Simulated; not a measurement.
Geometry relaxation of GaSbAs2 (part 1 of 2)

- system: GaSbAs2 (P-4m2, 4 atoms in the cell)
- method: DFT PBE, scalar-relativistic, plane waves, PAW, no spin polarisation

Figures and captions count atoms from 1; the log counts them from 0 in places.

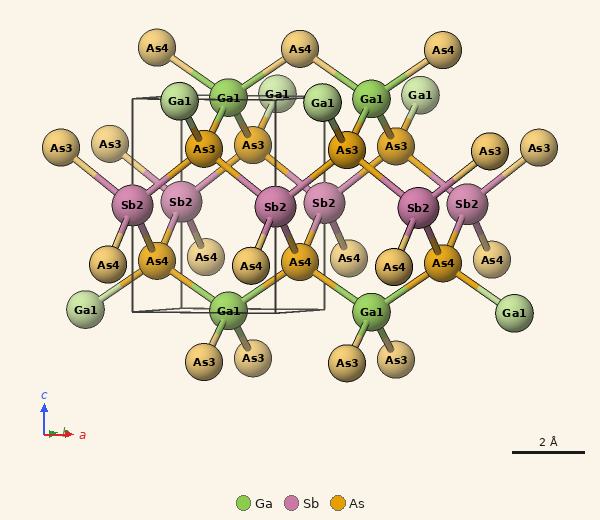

The structure as given in the input (ball-and-stick view of the cell of the calculation, repeated 2 × 1 × 1, seen at an oblique angle; neighbours outside the cell are drawn fainter; atoms are numbered from 1 in the order of the input). An atom can appear more than once, as a periodic image.

### Input
```yaml
crystal:
  lattice:
    - [4.2048019925, 0.0, 0.0]
    - [0.0, 4.2048019925, 0.0]
    - [0.0, 0.0, 5.9336437068]
  atoms:
    - { symbol: Ga, position: [0.5, 0.5, 0.0] }
    - { symbol: Sb, position: [0.0, 0.0, 0.5] }
    - { symbol: As, position: [0.5, 0.0, 0.768475] }
    - { symbol: As, position: [0.0, 0.5, 0.231525] }
basis:
  ecutwfc: 420
kpoints:
  mp_grid: { grid: [6, 6, 4] }
hamiltonian:
  xc: pbe
scf:
  occupations: { method: gaussian, width: 0.1 }
output:
  forces: true
  stress: true
  eigenvalues: true
relax:
  adjacent_minimum: "off"
  f_tol: 0.05
  max_steps: 80
  cell: { stress_tol: 0.5 }
```

Hardware: 4 threads of Intel Xeon @ 2.50GHz (Skylake/Cascade Lake), 189 GiB of memory available, shared host.

Run as:
```bash
dft run input.yaml --threads 4 --pin off --max-ram 12288MiB --backend cpu --events-out ev --progress --plain --runs-dir out
```

### What the program printed
```
Engine: dft, x86_64-unknown-linux-gnu
Pseudopotentials: kind: paw
Pseudopotential: Ga, paw, valence charge 13, recommended cutoff 420 eV (normal), Ga.paw
Pseudopotential: Sb, paw, valence charge 15, recommended cutoff 420 eV (normal), Sb.paw
Pseudopotential: As, paw, valence charge 15, recommended cutoff 420 eV (normal), As.paw
Functional definition: PBE
  parameter kappa = 0.804
  parameter beta = 0.06672455060314922
  exchange = pbe_x(kappa = kappa, mu = beta*pi^2/3)
  correlation = pbe_c(beta = beta)
Crystal: 4 atoms, lattice volume = 104.909 Å³
Basis set: ecut = 420 eV, 1999 PW (Γ), exchange–correlation on 60×60×80 points (8 copies of the dense FFT grid, shifted against one another)
Bands: 35, of which v1, the nominal top of the filled ones, is band 29 counted from 1 (28 counted from 0)
Symmetry: 8 space group operations
Space group: P-4m2 (ITA 115), of the structure as read, at distance tolerance 4.7e-5 Å
k-points: 30 of 144 (time reversal used)
Non-local potential: Ga, projectors of the file, l = 0: 2, l = 1: 2, l = 2: 3, l = 3: 1
Non-local potential: Sb, projectors of the file, l = 0: 2, l = 1: 2, l = 2: 2, l = 3: 2
Non-local potential: As, projectors of the file, l = 0: 2, l = 1: 2, l = 2: 3, l = 3: 1
PAW form: soft (Blöchl's): semilocal exchange-correlation on the pseudo side does not see the compensation charge
PAW one-centre angular grid: Ga, 590 points (default); XC on 64 Gauss nodes
PAW one-centre angular grid: Sb, 590 points (default); XC on 64 Gauss nodes
PAW one-centre angular grid: As, 590 points (default); XC on 64 Gauss nodes
Initial density: superposition of atomic densities (neutral atoms: chi_scale 0, normalization atom), corrected by the library's trained network
Initial wavefunctions: pseudopotential atomic-orbital guess
Functional: x = pbe(κ = 0.804, μ = 0.2195149727645171), c = pbe(β = 0.06672455060314922)
SCF iter   1: F=—  HF=-19979.051419 eV  |F-HF|=—  |Δ(HF+E_count)|=         —  Δρ=2.32e-3  dr2=1.02e-2  ethr=1.77e-3  ⟨swp⟩=6.5  Hψ=4263  notcnv=0
preconditioner: auto → LDOS  [metal: Δε(μ)=0.100 eV  Ē_g=12.108 eV  σ=0.100 eV  W_gap=0.43  n_scr=28 (ndim 8)  ℏωp=19.2 eV  f_vac=0.061  D(μ)=2.31/eV (n_scr^D=14)  β→1.0]
SCF iter   2: F=—  HF=-19979.047118 eV  |F-HF|=—  |Δ(HF+E_count)|=   4.30e-3  Δρ=1.07e-3  dr2=1.81e-3  ethr=1.76e-5  ⟨swp⟩=2.4  Hψ=2033  notcnv=0
SCF iter   3: F=—  HF=-19979.046968 eV  |F-HF|=—  |Δ(HF+E_count)|=   1.50e-4  Δρ=4.61e-4  dr2=2.79e-4  ethr=3.12e-6  ⟨swp⟩=2.1  Hψ=1834  notcnv=0
SCF iter   4: F=—  HF=-19979.046907 eV  |F-HF|=—  |Δ(HF+E_count)|=   6.11e-5  Δρ=1.40e-4  dr2=4.99e-5  ethr=4.81e-7  ⟨swp⟩=3.0  Hψ=2014  notcnv=0
SCF iter   5: F=—  HF=-19979.046902 eV  |F-HF|=—  |Δ(HF+E_count)|=   4.93e-6  Δρ=9.81e-5  dr2=5.34e-6  ethr=8.60e-8  ⟨swp⟩=2.0  Hψ=1449  notcnv=0
SCF iter   6: F=—  HF=-19979.046898 eV  |F-HF|=—  |Δ(HF+E_count)|=   3.49e-6  Δρ=2.20e-5  dr2=3.58e-7  ethr=9.20e-9  ⟨swp⟩=2.0  Hψ=1373  notcnv=0
SCF iter   7: F=-19979.046898 eV  HF=-19979.046898 eV  |F-HF|=6.13e-8  |Δ(HF+E_count)|=   1.32e-7  Δρ=4.93e-6  dr2=4.46e-8  ethr=1.72e-10  ⟨swp⟩=8.7  Hψ=4756  notcnv=0
SCF 1 converged in 7 iterations: F = -19979.046898 eV  dr2 = 4.46e-8
  greatest PAW one-centre occupation: 0.999 electrons in one spin orbital (limit 2), on the As atom at site 2 (counted from 0), in its partial waves of l = 2
relax step   1: F+E_penalty+E_count = -19979.04689817 eV  Δ(F+E_penalty+E_count) = +0.000e0 eV  max|allowed force component| = 9.966e-1 eV/Å  Δτ_max = 0.0000 Å  P = +6.914 GPa  Ω = 104.909 Å³  (7 SCF iters, dr2 threshold 1.00e-7 eV, accepted)
Crystal: 4 atoms, lattice volume = 120.713 Å³
Basis set: ecut = 420 eV, 2405 PW (Γ), exchange–correlation on 60×60×80 points (8 copies of the dense FFT grid, shifted against one another)
Initial density: handed on by an earlier stage of this run
Initial wavefunctions: those handed on with the density
iter 1 solved again at ethr=9.50e-5 eV; its pass at ethr=3.10e-3 eV (dr2=5.51e-2 eV) is discarded
SCF iter   1: F=—  HF=-19979.362180 eV  |F-HF|=—  |Δ(HF+E_count)|=         —  Δρ=6.91e-3  dr2=5.70e-2  ethr=9.50e-5  ⟨swp⟩=1.4  Hψ=6286  notcnv=0
preconditioner: auto → LDOS  [metal: Δε(μ)=0.053 eV  Ē_g=11.509 eV  σ=0.100 eV  W_gap=0.29  n_scr=28 (ndim 8)  ℏωp=17.9 eV  f_vac=0.124  D(μ)=2.37/eV (n_scr^D=14)  β→1.0]
SCF iter   2: F=—  HF=-19979.359620 eV  |F-HF|=—  |Δ(HF+E_count)|=   2.56e-3  Δρ=2.41e-3  dr2=9.77e-3  ethr=9.50e-5  ⟨swp⟩=2.1  Hψ=2102  notcnv=0
SCF iter   3: F=—  HF=-19979.358039 eV  |F-HF|=—  |Δ(HF+E_count)|=   1.58e-3  Δρ=9.30e-4  dr2=1.66e-3  ethr=1.68e-5  ⟨swp⟩=2.0  Hψ=1979  notcnv=0
SCF iter   4: F=—  HF=-19979.357511 eV  |F-HF|=—  |Δ(HF+E_count)|=   5.28e-4  Δρ=2.73e-4  dr2=1.54e-4  ethr=2.86e-6  ⟨swp⟩=3.0  Hψ=2118  notcnv=0
SCF iter   5: F=—  HF=-19979.357505 eV  |F-HF|=—  |Δ(HF+E_count)|=   6.54e-6  Δρ=1.24e-4  dr2=1.86e-5  ethr=2.66e-7  ⟨swp⟩=2.0  Hψ=1505  notcnv=0
SCF iter   6: F=—  HF=-19979.357502 eV  |F-HF|=—  |Δ(HF+E_count)|=   2.36e-6  Δρ=3.02e-5  dr2=1.60e-6  ethr=3.20e-8  ⟨swp⟩=2.0  Hψ=1898  notcnv=0
SCF iter   7: F=-19979.357503 eV  HF=-19979.357503 eV  |F-HF|=8.62e-8  |Δ(HF+E_count)|=   4.81e-7  Δρ=8.89e-6  dr2=1.26e-7  ethr=6.90e-10  ⟨swp⟩=7.1  Hψ=5566  notcnv=0
SCF 2 converged in 7 iterations: F = -19979.357503 eV  dr2 = 1.26e-7
  greatest PAW one-centre occupation: 0.999 electrons in one spin orbital (limit 2), on the As atom at site 3 (counted from 0), in its partial waves of l = 2
relax step   2: F+E_penalty+E_count = -19979.35750255 eV  Δ(F+E_penalty+E_count) = -3.106e-1 eV  max|allowed force component| = 4.966e-1 eV/Å  Δτ_max = 0.1743 Å  P = -1.161 GPa  Ω = 120.713 Å³  energy of the carried Pulay correction = -2.836e-3 eV  (7 SCF iters, dr2 threshold 4.00e-7 eV, accepted)
Crystal: 4 atoms, lattice volume = 118.385 Å³
Basis set: ecut = 420 eV, 2333 PW (Γ), exchange–correlation on 60×60×80 points (8 copies of the dense FFT grid, shifted against one another)
iter 1 solved again at ethr=7.19e-6 eV; its pass at ethr=3.10e-3 eV (dr2=4.17e-3 eV) is discarded
SCF iter   1: F=—  HF=-19979.412489 eV  |F-HF|=—  |Δ(HF+E_count)|=         —  Δρ=2.01e-3  dr2=4.07e-3  ethr=7.19e-6  ⟨swp⟩=2.0  Hψ=5818  notcnv=0
preconditioner: auto → LDOS  [metal: Δε(μ)=0.008 eV  Ē_g=11.679 eV  σ=0.100 eV  W_gap=0.05  n_scr=28 (ndim 8)  ℏωp=18.1 eV  f_vac=0.105  D(μ)=2.66/eV (n_scr^D=16)  β→1.0]
SCF iter   2: F=—  HF=-19979.412042 eV  |F-HF|=—  |Δ(HF+E_count)|=   4.47e-4  Δρ=6.18e-4  dr2=5.27e-4  ethr=7.02e-6  ⟨swp⟩=2.0  Hψ=1925  notcnv=0
SCF iter   3: F=—  HF=-19979.411982 eV  |F-HF|=—  |Δ(HF+E_count)|=   5.99e-5  Δρ=2.25e-4  dr2=9.50e-5  ethr=9.08e-7  ⟨swp⟩=2.0  Hψ=1928  notcnv=0
SCF iter   4: F=—  HF=-19979.411977 eV  |F-HF|=—  |Δ(HF+E_count)|=   5.57e-6  Δρ=6.74e-5  dr2=7.98e-6  ethr=1.64e-7  ⟨swp⟩=3.0  Hψ=1870  notcnv=0
SCF iter   5: F=—  HF=-19979.411977 eV  |F-HF|=—  |Δ(HF+E_count)|=   5.69e-7  Δρ=3.74e-5  dr2=1.66e-6  ethr=1.38e-8  ⟨swp⟩=2.0  Hψ=1489  notcnv=0
SCF iter   6: F=-19979.411977 eV  HF=-19979.411977 eV  |F-HF|=5.94e-8  |Δ(HF+E_count)|=   4.29e-7  Δρ=9.36e-6  dr2=1.84e-7  ethr=6.90e-10  ⟨swp⟩=7.0  Hψ=5133  notcnv=0
SCF 3 converged in 6 iterations: F = -19979.411977 eV  dr2 = 1.84e-7
relax step   3: F+E_penalty+E_count = -19979.41197666 eV  Δ(F+E_penalty+E_count) = -5.447e-2 eV  max|allowed force component| = 5.142e-2 eV/Å  Δτ_max = 0.0615 Å  P = -0.218 GPa  Ω = 118.385 Å³  energy of the carried Pulay correction = -2.443e-3 eV  (6 SCF iters, dr2 threshold 4.00e-7 eV, accepted)
Crystal: 4 atoms, lattice volume = 117.761 Å³
Basis set: ecut = 420 eV, 2285 PW (Γ), exchange–correlation on 60×60×80 points (8 copies of the dense FFT grid, shifted against one another)
iter 1 solved again at ethr=1.54e-6 eV; its pass at ethr=3.10e-3 eV (dr2=8.93e-4 eV) is discarded
SCF iter   1: F=—  HF=-19979.426134 eV  |F-HF|=—  |Δ(HF+E_count)|=         —  Δρ=9.14e-4  dr2=9.08e-4  ethr=1.54e-6  ⟨swp⟩=2.1  Hψ=5981  notcnv=0
preconditioner: auto → LDOS  [metal: Δε(μ)=0.043 eV  Ē_g=11.681 eV  σ=0.100 eV  W_gap=0.24  n_scr=28 (ndim 8)  ℏωp=18.1 eV  f_vac=0.106  D(μ)=2.68/eV (n_scr^D=16)  β→1.0]
SCF iter   2: F=—  HF=-19979.426056 eV  |F-HF|=—  |Δ(HF+E_count)|=   7.78e-5  Δρ=2.25e-4  dr2=6.98e-5  ethr=1.54e-6  ⟨swp⟩=2.0  Hψ=1325  notcnv=0
SCF iter   3: F=—  HF=-19979.426080 eV  |F-HF|=—  |Δ(HF+E_count)|=   2.37e-5  Δρ=7.42e-5  dr2=1.05e-5  ethr=1.20e-7  ⟨swp⟩=2.2  Hψ=1713  notcnv=0
SCF iter   4: F=—  HF=-19979.426080 eV  |F-HF|=—  |Δ(HF+E_count)|=   3.68e-7  Δρ=2.12e-5  dr2=5.01e-7  ethr=1.81e-8  ⟨swp⟩=2.0  Hψ=1509  notcnv=0
SCF iter   5: F=-19979.426080 eV  HF=-19979.426080 eV  |F-HF|=2.92e-7  |Δ(HF+E_count)|=   2.37e-7  Δρ=1.35e-5  dr2=1.72e-7  ethr=6.90e-10  ⟨swp⟩=6.9  Hψ=5150  notcnv=0
SCF 4 converged in 5 iterations: F = -19979.426080 eV  dr2 = 1.72e-7
relax step   4: F+E_penalty+E_count = -19979.42607959 eV  Δ(F+E_penalty+E_count) = -1.410e-2 eV  max|allowed force component| = 7.162e-2 eV/Å  Δτ_max = 0.0182 Å  P = -0.073 GPa  Ω = 117.761 Å³  energy of the carried Pulay correction = -2.336e-3 eV  (5 SCF iters, dr2 threshold 4.00e-7 eV, accepted)
Crystal: 4 atoms, lattice volume = 116.701 Å³
Basis set: ecut = 420 eV, 2243 PW (Γ), exchange–correlation on 60×60×80 points (8 copies of the dense FFT grid, shifted against one another)
iter 1 solved again at ethr=4.53e-6 eV; its pass at ethr=3.10e-3 eV (dr2=2.63e-3 eV) is discarded
SCF iter   1: F=—  HF=-19979.437808 eV  |F-HF|=—  |Δ(HF+E_count)|=         —  Δρ=1.50e-3  dr2=2.73e-3  ethr=4.53e-6  ⟨swp⟩=2.4  Hψ=6074  notcnv=0
preconditioner: auto → LDOS  [metal: Δε(μ)=0.060 eV  Ē_g=11.669 eV  σ=0.100 eV  W_gap=0.33  n_scr=36 (ndim 8)  ℏωp=18.2 eV  f_vac=0.100  D(μ)=2.07/eV (n_scr^D=14)  β→1.0]
SCF iter   2: F=—  HF=-19979.437615 eV  |F-HF|=—  |Δ(HF+E_count)|=   1.94e-4  Δρ=3.90e-4  dr2=2.33e-4  ethr=4.53e-6  ⟨swp⟩=2.0  Hψ=1325  notcnv=0
SCF iter   3: F=—  HF=-19979.437604 eV  |F-HF|=—  |Δ(HF+E_count)|=   1.11e-5  Δρ=1.24e-4  dr2=3.08e-5  ethr=4.02e-7  ⟨swp⟩=2.0  Hψ=1925  notcnv=0
SCF iter   4: F=—  HF=-19979.437597 eV  |F-HF|=—  |Δ(HF+E_count)|=   6.65e-6  Δρ=4.49e-5  dr2=2.16e-6  ethr=5.32e-8  ⟨swp⟩=2.0  Hψ=1924  notcnv=0
SCF iter   5: F=—  HF=-19979.437597 eV  |F-HF|=—  |Δ(HF+E_count)|=   1.05e-7  Δρ=2.13e-5  dr2=4.41e-7  ethr=5.53e-10  ⟨swp⟩=8.0  Hψ=5710  notcnv=0
SCF iter   6: F=-19979.437597 eV  HF=-19979.437597 eV  |F-HF|=2.68e-8  |Δ(HF+E_count)|=   1.82e-7  Δρ=5.80e-6  dr2=4.02e-8  ethr=5.53e-10  ⟨swp⟩=5.1  Hψ=4157  notcnv=0
SCF 5 converged in 6 iterations: F = -19979.437597 eV  dr2 = 4.02e-8
relax step   5: F+E_penalty+E_count = -19979.43759669 eV  Δ(F+E_penalty+E_count) = -1.152e-2 eV  max|allowed force component| = 1.366e-1 eV/Å  Δτ_max = 0.0092 Å  P = -0.252 GPa  Ω = 116.701 Å³  energy of the carried Pulay correction = -2.154e-3 eV  (6 SCF iters, dr2 threshold 3.21e-7 eV, accepted)
Crystal: 4 atoms, lattice volume = 115.815 Å³
Basis set: ecut = 420 eV, 2231 PW (Γ), exchange–correlation on 60×60×80 points (8 copies of the dense FFT grid, shifted against one another)
iter 1 solved again at ethr=1.37e-6 eV; its pass at ethr=3.10e-3 eV (dr2=7.93e-4 eV) is discarded
SCF iter   1: F=—  HF=-19979.441084 eV  |F-HF|=—  |Δ(HF+E_count)|=         —  Δρ=7.97e-4  dr2=7.41e-4  ethr=1.37e-6  ⟨swp⟩=2.1  Hψ=5035  notcnv=0
preconditioner: auto → LDOS  [metal: Δε(μ)=0.027 eV  Ē_g=11.702 eV  σ=0.100 eV  W_gap=0.15  n_scr=36 (ndim 8)  ℏωp=18.3 eV  f_vac=0.097  D(μ)=2.22/eV (n_scr^D=14)  β→1.0]
SCF iter   2: F=—  HF=-19979.441009 eV  |F-HF|=—  |Δ(HF+E_count)|=   7.52e-5  Δρ=1.29e-4  dr2=3.11e-5  ethr=1.28e-6  ⟨swp⟩=2.0  Hψ=1310  notcnv=0
SCF iter   3: F=—  HF=-19979.440973 eV  |F-HF|=—  |Δ(HF+E_count)|=   3.62e-5  Δρ=8.30e-5  dr2=5.56e-6  ethr=5.36e-8  ⟨swp⟩=2.0  Hψ=1486  notcnv=0
SCF iter   4: F=—  HF=-19979.440970 eV  |F-HF|=—  |Δ(HF+E_count)|=   3.03e-6  Δρ=3.80e-5  dr2=1.44e-6  ethr=9.58e-9  ⟨swp⟩=3.0  Hψ=1669  notcnv=0
SCF iter   5: F=-19979.440969 eV  HF=-19979.440969 eV  |F-HF|=1.44e-7  |Δ(HF+E_count)|=   1.03e-6  Δρ=8.99e-6  dr2=1.36e-7  ethr=6.90e-10  ⟨swp⟩=7.0  Hψ=4980  notcnv=0
SCF 6 converged in 5 iterations: F = -19979.440969 eV  dr2 = 1.36e-7
relax step   6: F+E_penalty+E_count = -19979.44096877 eV  Δ(F+E_penalty+E_count) = -3.372e-3 eV  max|allowed force component| = 2.529e-2 eV/Å  Δτ_max = 0.0203 Å  P = +0.054 GPa  Ω = 115.815 Å³  energy of the carried Pulay correction = -2.000e-3 eV  (5 SCF iters, dr2 threshold 4.00e-7 eV, accepted)
Basis set: ecut = 420 eV, 2231 PW (Γ), exchange–correlation on 60×60×90 points (8 copies of the dense FFT grid, shifted against one another)
Initial wavefunctions: pseudopotential atomic-orbital guess (no wavefunctions were taken with the density)
iter 1 solved again at ethr=2.55e-7 eV; its pass at ethr=3.10e-3 eV (dr2=1.48e-4 eV) is discarded
SCF iter   1: F=—  HF=-19979.433675 eV  |F-HF|=—  |Δ(HF+E_count)|=         —  Δρ=7.79e-4  dr2=2.97e-5  ethr=2.55e-7  ⟨swp⟩=3.0  Hψ=6745  notcnv=0
preconditioner: auto → LDOS  [metal: Δε(μ)=0.030 eV  Ē_g=11.702 eV  σ=0.100 eV  W_gap=0.17  n_scr=36 (ndim 8)  ℏωp=18.3 eV  f_vac=0.096  D(μ)=2.22/eV (n_scr^D=14)  β→1.0]
SCF iter   2: F=—  HF=-19979.445350 eV  |F-HF|=—  |Δ(HF+E_count)|=   1.17e-2  Δρ=6.01e-5  dr2=8.55e-6  ethr=5.13e-8  ⟨swp⟩=2.8  Hψ=1522  notcnv=0
SCF iter   3: F=—  HF=-19979.445339 eV  |F-HF|=—  |Δ(HF+E_count)|=   1.06e-5  Δρ=3.86e-5  dr2=1.29e-6  ethr=1.47e-8  ⟨swp⟩=2.0  Hψ=1472  notcnv=0
SCF iter   4: F=—  HF=-19979.445345 eV  |F-HF|=—  |Δ(HF+E_count)|=   6.21e-6  Δρ=1.98e-5  dr2=4.17e-7  ethr=2.22e-9  ⟨swp⟩=2.0  Hψ=1471  notcnv=0
SCF iter   5: F=—  HF=-19979.445348 eV  |F-HF|=—  |Δ(HF+E_count)|=   2.96e-6  Δρ=6.36e-6  dr2=1.09e-7  ethr=7.19e-10  ⟨swp⟩=2.0  Hψ=1469  notcnv=0
SCF iter   6: F=-19979.445348 eV  HF=-19979.445348 eV  |F-HF|=8.20e-9  |Δ(HF+E_count)|=   1.58e-7  Δρ=1.30e-6  dr2=2.62e-9  ethr=6.90e-12  ⟨swp⟩=2.8  Hψ=4261  notcnv=0
SCF 7 converged in 6 iterations: F = -19979.445348 eV  dr2 = 2.62e-9
relax step   7: F+E_penalty+E_count = -19979.44534839 eV  Δ(F+E_penalty+E_count) = -4.380e-3 eV  max|allowed force component| = 2.494e-2 eV/Å  Δτ_max = 0.0000 Å  P = +0.112 GPa  Ω = 115.815 Å³  stress off target by 2.05e-1 GPa  SCF on the basis re-selected at this cell (its energy is not comparable with the rows above)  (6 SCF iters)
```
